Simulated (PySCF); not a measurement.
Run report: Ge$_{2}$NH$_{7}$, excited-state calculation

Ge$_{2}$NH$_{7}$, SMILES [GeH3][NH][GeH3], computed with TDDFT PBE0/def2-SVPD, vertical, gas phase, core orbitals frozen in the response (PySCF 2.14.0).

The geometry comes from this level: GFN2-xTB.

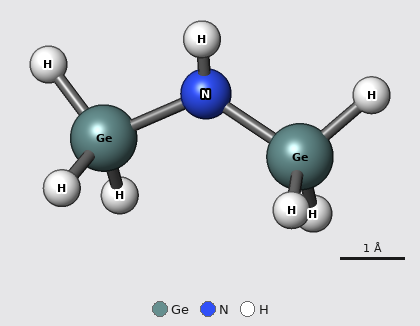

**Figure 1.** The input geometry (ball-and-stick view, seen at a tilt). Sticks mark near contacts.

## Key numbers

```json
{"quantity": "outcome", "value": "converged"}
{"quantity": "total energy", "value": "−4211.805989 hartree"}
{"quantity": "HOMO", "value": "−7.09 eV"}
{"quantity": "LUMO", "value": "−0.08 eV"}
{"quantity": "dipole moment", "value": "0.63 D"}
{"quantity": "mean polarisability", "value": "68.46 a.u."}
{"quantity": "lowest singlet excitation", "value": "5.64 eV"}
{"quantity": "hardware", "value": "1 CPU thread, shared host"}
{"quantity": "wall time", "value": "18 s"}
{"quantity": "peak memory", "value": "0.68 GiB"}
```

Spin–orbit coupling is left out, which matters for the heavy atoms.

## The input
```
{"job": {"kind": "uv", "xc": "PBE0", "basis": "def2-SVPD", "nstates": 6, "ntriplets": 2}, "charge": 0, "multiplicity": 1}
Ge    -1.612971    -0.016430    -0.001383
N      0.049142     0.719795    -0.056558
Ge     1.595485    -0.237717    -0.072202
H     -1.682817    -0.996391    -1.124511
H     -2.581348     1.110189    -0.184046
H     -1.908977    -0.729728     1.290908
H      0.120824     1.611378     0.412032
H      1.482846    -1.211567    -1.196796
H      1.845812    -0.991255     1.206797
H      2.700886     0.746382    -0.296769
```

The first line tells a small driver script what to run in PySCF; the rest is the geometry in Å.

Launch command:
```bash
OMP_NUM_THREADS=1 python <driver script> task.json out
```

## The program's output
```
coarse grid: 37256 points
cycle   1  E = -4211.7489980551  dE = -1.119e+00  |g| = 6.364e-01  |ddm| = 3.595e+00
cycle   2  E = -4211.6697945935  dE =  7.920e-02  |g| = 8.791e-01  |ddm| = 1.473e+00
cycle   3  E = -4211.8021174727  dE = -1.323e-01  |g| = 1.345e-01  |ddm| = 9.963e-01
cycle   4  E = -4211.8059943235  dE = -3.877e-03  |g| = 1.509e-02  |ddm| = 1.621e-01
cycle   5  E = -4211.8060245075  dE = -3.018e-05  |g| = 2.804e-03  |ddm| = 2.356e-02
cycle   6  E = -4211.8060270465  dE = -2.539e-06  |g| = 5.164e-04  |ddm| = 5.286e-03
final grid: 74672 points
cycle   7  E = -4211.8059888129  dE = -6.891e-08  |g| = 3.866e-04  |ddm| = 4.144e-03
cycle   8  E = -4211.8059888270  dE = -1.416e-08  |g| = 3.493e-04  |ddm| = 1.037e-03
cycle   9  E = -4211.8059888594  dE = -3.237e-08  |g| = 7.208e-05  |ddm| = 4.694e-04
cycle  10  E = -4211.8059888604  dE = -1.055e-09  |g| = 1.289e-05  |ddm| = 8.378e-05
cycle  11  E = -4211.8059888605  dE = -2.001e-11  |g| = 2.503e-06  |ddm| = 1.587e-05
```

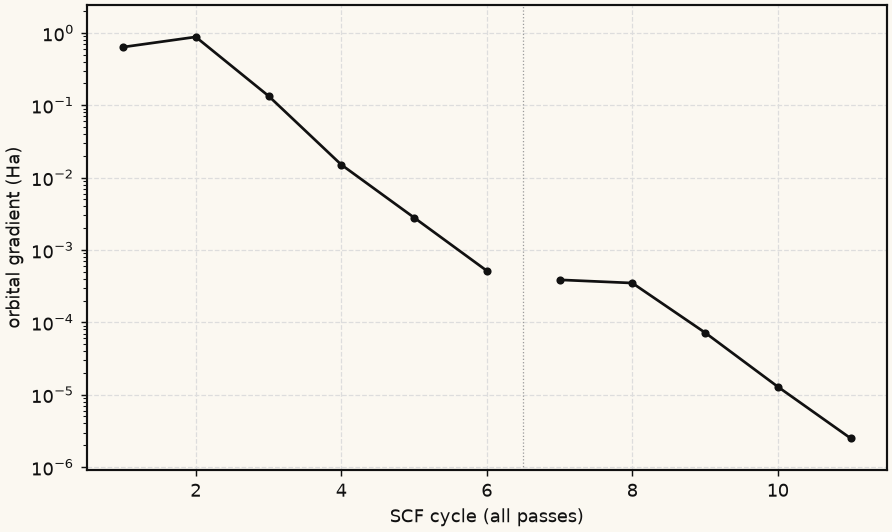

**Figure 2.** Convergence of the self-consistent field: orbital gradient against the SCF cycle. The dotted line marks the change from a coarse to the final integration grid. The first 6 cycles use a coarse grid, the final grid takes over at cycle 7, and the field converges after 11 cycles in all.

```
converged SCF energy = -4211.8059888605

Static polarisability (au): isotropic 68.462, principal 61.616 63.310 80.459

Singlet excitations
state   eV       nm        f      main configurations
  1   5.6352    220.0   0.00379   H->L 0.99
  2   6.5249    190.0   0.02938   H->L+1 0.94
  3   6.8013    182.3   0.00673   H->L+3 0.95
  4   6.8910    179.9   0.00774   H->L+2 0.98
  5   7.3564    168.5   0.02893   H->L+4 0.95
  6   7.5836    163.5   0.01510   H->L+5 0.94

Triplet excitations (Tamm-Dancoff, eV): 5.2689 6.2952
```

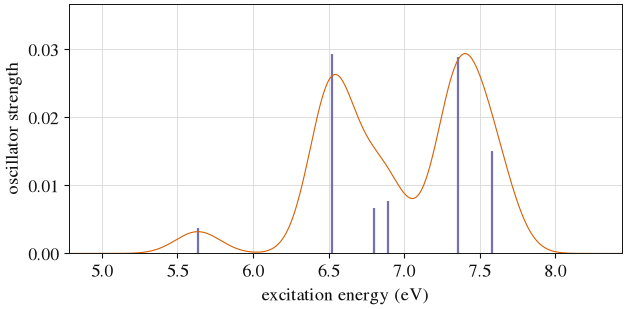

**Figure 3.** Computed excitations as sticks (degenerate states added up, dark ones marked on the axis), with a Gaussian envelope of 0.35 eV full width at half maximum, scaled to the tallest. Of the 6 states the lowest lies at 5.64 eV (f = 0.004); the strongest line is at 6.52 eV, or 190 nm (f = 0.029).

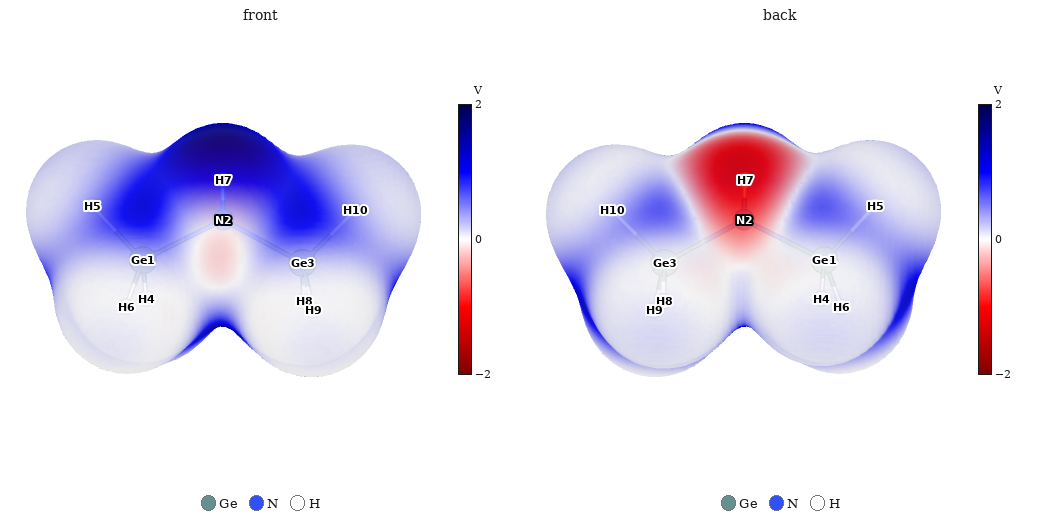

**Figure 4.** The electrostatic potential painted on the density surface at 0.002 e/bohr³, seen at a tilt and from behind; the colour scale runs from red (negative) to blue (positive). Its dipole moment is 0.63 D.

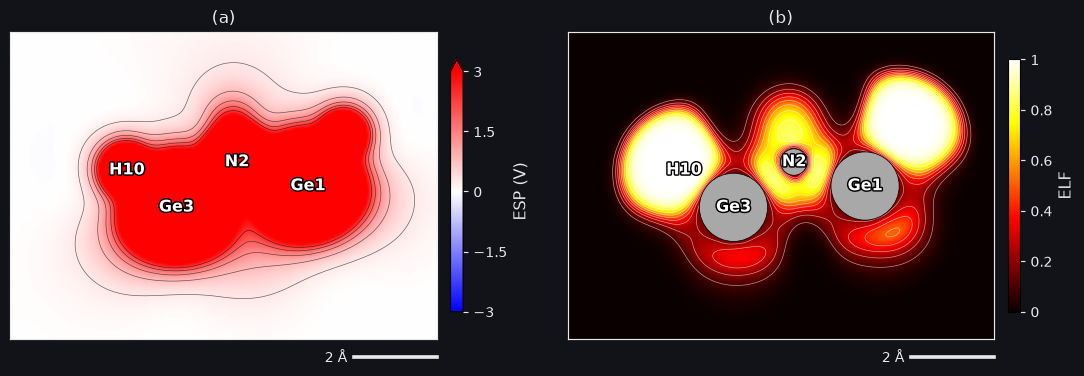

**Figure 5.** (a) electrostatic potential; (b) ELF on the plane of atoms N2, Ge3 and H10. Grey discs, where drawn, cover atomic cores. The section cuts through Ge, N and H sites. Ge–N (1.82 Å): the ELF peaks at about 0.90 in the valence shell of N, 0.6 Å from its nucleus, and is about 0.50 at the midpoint. Ge–H (1.50 Å): the ELF climbs to about 1 towards the hydrogen, as it does in any bond to H. The potential has no marked negative region in this plane.

Hardware: one thread of Intel Xeon Platinum 8488C. The machine was shared with other jobs.
